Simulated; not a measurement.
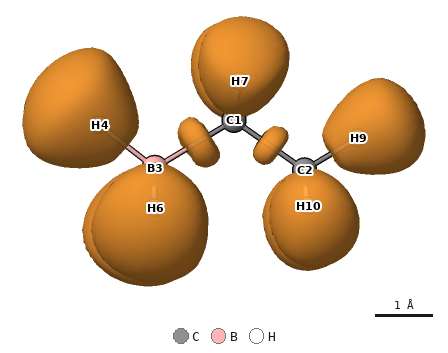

The picture shows: C2H8B (SMILES [BH3-]CC) (charge −1). Isosurface of the ELF at 0.85 (orange), seen across its widest extent. Core shells and regions of very low density are left out.

Geometry: B3LYP-D3(BJ)/def2-SVPD.

Level of theory: isolated molecule in a Gaussian basis; Kohn-Sham density functional theory, functional PBE0.

```xyz
11

C    -1.5911    1.5384    0.5320
C    -0.1841    1.7221   -0.0541
B    -2.3900    0.2201   -0.0482
H    -3.5262    0.1218    0.4642
H    -2.5182    0.3073   -1.2911
H    -1.7440   -0.8218    0.2090
H    -1.5039    1.4816    1.6366
H    -2.1745    2.4612    0.3338
H     0.3539    2.6094    0.3360
H     0.4392    0.8357    0.1556
H    -0.2340    1.8191   -1.1525
```

### Where are the electrons localised?

The surface consists of one region between bonded B–C atoms (shared pairs), one region between bonded C–C atoms (shared pairs) and eight regions around hydrogen nuclei.

Values along some short contacts:
C–C (1.54 Å): the ELF peaks at about 0.95 between the atoms: localised, covalent bonding. C–B (1.65 Å): the ELF peaks at about 0.95 between the atoms, as expected for a shared electron pair.

Timing: the run behind this (11 atoms in its input) took 2.5 s on 2 threads of Arm Neoverse V2. Launch command: `dft run input.yaml --threads 2 --pin off --max-ram 4350MiB --events-out events.jsonl --progress --plain --runs-dir runs`. The host was shared with other jobs. The program was a development build.
